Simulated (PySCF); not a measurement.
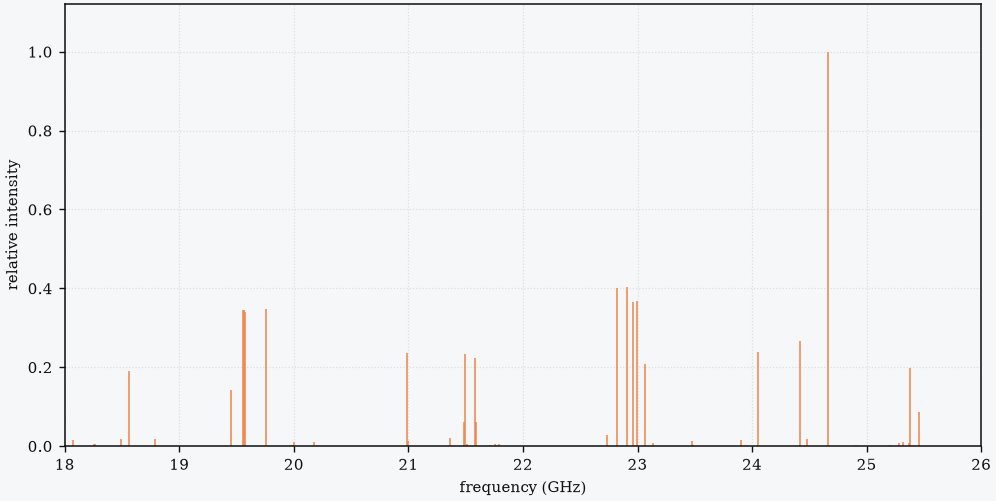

Simulated rotational absorption lines between 18 and 26 GHz at 3 K: rigid rotor with the equilibrium constants and dipole of one optimised conformer (PBE0-D3(BJ)/def2-SVP, PySCF 2.14.0), commonest isotopes; no centrifugal distortion, hyperfine structure, internal rotation or nuclear-spin weights; lines within 1 MHz of each other are summed.

### Which molecule gives this spectrum?
A. C₃H₇NO₂, SMILES CCC[N+](=O)[O-]
B. C₃H₄NP, SMILES C=PCC#N
C. C₂H₆Cl₂Si (dimethyldichlorosilane), SMILES C[Si](C)(Cl)Cl
D. C₃H₁₀GeO, SMILES CC(C)[O][GeH3], singlet

Option C. Rotational constants A, B, C = 2.550, 1.807, 1.602 GHz, |μa|, |μb|, |μc| = 0.00, 2.49, 0.00 D.

Known limits of this run: coarse grid, loose stop and no frequency check, small forces are noise and the end may be a saddle.

Cost: 4 timed runs behind this (PBE0-D3(BJ)/def2-SVP geometry optimisation; inputs of 9 to 15 atoms) took 27 to 73 s of wall time each, on one thread of various AMD EPYC and Intel Xeon processors. The hosts were shared with other jobs, which can slow a run.
